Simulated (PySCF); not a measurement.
**MP2/STO-6G run of SiH3F (SiFH3)**

What is the vertical singlet–triplet gap of SiH3F (SiFH3) at MP2/STO-6G? Input form: a Python script.

The results are computed with PySCF 2.14.0.

10 further runs of the same task are left out: 1 that didn't finish, 9 set aside as unsound or not needed.

## (1) The system as given

SiH3F has 5 atoms, charge 0, and is taken as a singlet. SMILES: `[H][Si]([H])([H])F`. The shape is that of a GFN2-xTB optimisation.

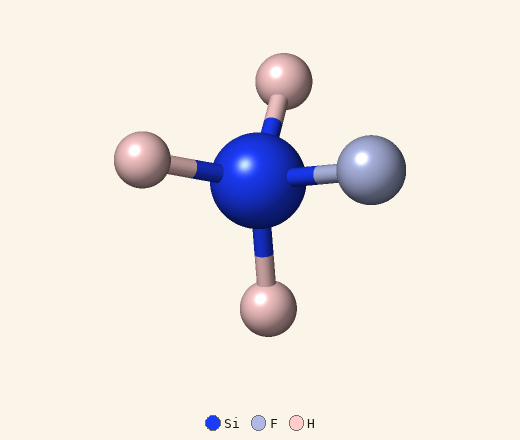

Viewed from a chosen angle; silicon blue, fluorine light blue, hydrogen pink.

## (2) The energy at MP2/STO-6G

The input, run.py:

```python
from pyscf import gto, scf, mp

system = gto.M(
    atom=[
    ('Si', (-0.000700, 0.001210, -0.093590)),
    ('F', (0.010860, -0.019140, 1.511980)),
    ('H', (1.400270, 0.011030, -0.482220)),
    ('H', (-0.709280, 1.218920, -0.453380)),
    ('H', (-0.701150, -1.212020, -0.482790)),
],
    charge=0,
    basis='sto-6g',
    verbose=4,
    max_memory=1860,
)

calc0 = scf.RHF(system)
calc0.conv_tol = 1e-10
calc0.kernel()
if not calc0.converged:
    calc0 = calc0.newton().run(calc0.mo_coeff, calc0.mo_occ)

pt = mp.MP2(calc0, frozen=6).run()
energy = pt.e_tot
print(f'total energy: {energy:.8f} hartree')
```

Run with:

```console
$ OMP_NUM_THREADS=1 python run.py
```

Output:

```text
PySCF version 2.14.0

[INPUT] num. atoms = 5
[INPUT] num. electrons = 26
[INPUT] charge = 0
[INPUT] spin (= nelec alpha-beta = 2S) = 0
[INPUT] symmetry False subgroup None
[INPUT] Mole.unit = angstrom
[INPUT] Symbol           X                Y                Z      unit          X                Y                Z       unit  Magmom
[INPUT]  1 Si    -0.000700000000   0.001210000000  -0.093590000000 AA   -0.001322808287   0.002286568611  -0.176859467998 Bohr   0.0
[INPUT]  2 F      0.010860000000  -0.019140000000   1.511980000000 AA    0.020522425713  -0.036169358024   2.857228105820 Bohr   0.0
[INPUT]  3 H      1.400270000000   0.011030000000  -0.482220000000 AA    2.646126800445   0.020843679154  -0.911263731788 Bohr   0.0
[INPUT]  4 H     -0.709280000000   1.218920000000  -0.453380000000 AA   -1.340344945632   2.303424967755  -0.856764030355 Bohr   0.0
[INPUT]  5 H     -0.701150000000  -1.212020000000  -0.482790000000 AA   -1.324981472239  -2.290385857495  -0.912340875679 Bohr   0.0

nuclear repulsion = 63.339569047753
number of shells = 11
number of NR pGTOs = 102
number of NR cGTOs = 17
basis = sto-6g
ecp = {}

******** <class 'pyscf.scf.hf.RHF'> ********
method = RHF
initial guess = minao
damping factor = 0
level_shift factor = 0
DIIS = <class 'pyscf.scf.diis.CDIIS'>
diis_start_cycle = 1
diis_space = 8
diis_damp = 0
SCF conv_tol = 1e-10
SCF conv_tol_grad = None
SCF max_cycles = 50
direct_scf = True
direct_scf_tol = 1e-13
Set gradient conv threshold to 1e-05
Initial guess from minao.
init E= -388.247294522221
  HOMO = -0.389290383319594  LUMO = 0.30647800608727  gap/eV = 18.93282
cycle= 1 E= -388.557312822339  delta_E= -0.31  |g|= 0.31  |ddm|=  2.2
  HOMO = -0.282207688341404  LUMO = 0.433946646023048  gap/eV = 19.48755
cycle= 2 E= -388.608220122683  delta_E= -0.0509  |g|= 0.0576  |ddm|= 0.662
  HOMO = -0.382004544293959  LUMO = 0.465524908528574  gap/eV = 23.06245
cycle= 3 E= -388.609889497752  delta_E= -0.00167  |g|= 0.0181  |ddm|= 0.108
  HOMO = -0.387113104238272  LUMO = 0.466739499308396  gap/eV = 23.23451
cycle= 4 E= -388.61014511978  delta_E= -0.000256  |g|= 0.00219  |ddm|= 0.0564
  HOMO = -0.38725356125192  LUMO = 0.466892550162118  gap/eV = 23.24250
cycle= 5 E= -388.610148502597  delta_E= -3.38e-06  |g|= 0.000248  |ddm|= 0.00648
  HOMO = -0.387404943470602  LUMO = 0.466882821085617  gap/eV = 23.24635
cycle= 6 E= -388.610148539237  delta_E= -3.66e-08  |g|= 1.15e-05  |ddm|= 0.000641
  HOMO = -0.387405093740066  LUMO = 0.466882115051335  gap/eV = 23.24634
cycle= 7 E= -388.610148539289  delta_E= -5.24e-11  |g|= 9.27e-07  |ddm|= 2.03e-05
  HOMO = -0.387405349154325  LUMO = 0.466882316496295  gap/eV = 23.24635
Extra cycle  E= -388.61014853929  delta_E= -3.41e-13  |g|= 1.93e-07  |ddm|= 1.87e-06
converged SCF energy = -388.61014853929

******** <class 'pyscf.mp.mp2.RMP2'> ********
nocc = 7, nmo = 11
frozen orbitals 6
E(RMP2) = -388.663989772386  E_corr = -0.0538412330960527
E(SCS-RMP2) = -388.671600875066  E_corr = -0.0614523357758134
E_corr(same-spin) = -0.00364285839167288
E_corr(oppo-spin) = -0.0501983747043798
total energy: -388.66398977 hartree
```

Wall time 0.91 s (1 thread of Arm Neoverse V1, shared host); peak memory 0.12 GiB.

## (3) The triplet at the same level

The input, geometry.xyz:

```xyz
5

Si    -0.000700     0.001210    -0.093590
F      0.010860    -0.019140     1.511980
H      1.400270     0.011030    -0.482220
H     -0.709280     1.218920    -0.453380
H     -0.701150    -1.212020    -0.482790
```

The input, calc.py:

```python
from pyscf import gto, scf, mp

molecule = gto.M(
    atom='geometry.xyz',
    basis='sto-6g',
    spin=2,
    max_memory=1860,
    verbose=3,
)

mf = scf.UHF(molecule)
mf.conv_tol = 1e-10
mf.kernel()
if not mf.converged:
    mf = mf.newton().run(mf.mo_coeff, mf.mo_occ)

pt = mp.MP2(mf, frozen=6).run()
etot = pt.e_tot
print('E = %.10f Eh' % etot)
```

Run with:

```console
$ OMP_NUM_THREADS=1 python calc.py
```

Output:

```text
WARN: HOMO 0.30647800608727 >= LUMO -0.389290383319594

WARN: HOMO 0.212003886353376 >= LUMO 0.0146181945884333

WARN: HOMO 0.110207904927121 >= LUMO 0.025783520538624

converged SCF energy = -388.239179318056  <S^2> = 2.0067195  2S+1 = 3.0044763
E(UMP2) = -388.275270986457  E_corr = -0.0360916684017237
E(SCS-UMP2) = -388.28138617599  E_corr = -0.0422068579343592
E = -388.2752709865 Eh
```

Run time: 0.99 s. Hardware: 1 thread of Arm Neoverse V1, shared host; peak memory 0.12 GiB.

## (4) Outcome

At MP2/STO-6G, 6 core orbitals frozen:

| quantity | value |
| --- | --- |
| singlet: total energy | -388.66399 Eh |
| singlet: dipole moment (Hartree–Fock density) | 1.46 D |
| singlet: HOMO energy (Hartree–Fock orbitals) | -10.54 eV |
| singlet: LUMO energy (Hartree–Fock orbitals) | 12.70 eV |
| singlet: HOMO–LUMO gap (Hartree–Fock orbitals) | 23.25 eV |
| singlet: correlation energy (6 core orbitals frozen) | -53.8 mEh |
| triplet: total energy | -388.27527 Eh |
| triplet: dipole moment (Hartree–Fock density) | 2.07 D |
| triplet: correlation energy (6 core orbitals frozen) | -36.1 mEh |
| triplet: ⟨S²⟩ of the reference determinant | 2.007 |
| vertical energy of the triplet above the singlet | 10.578 eV |

In words: At this shape the triplet lies 10.58 eV (244 kcal/mol) above the singlet. In a minimal basis such a difference can be off by several eV, whatever the method.
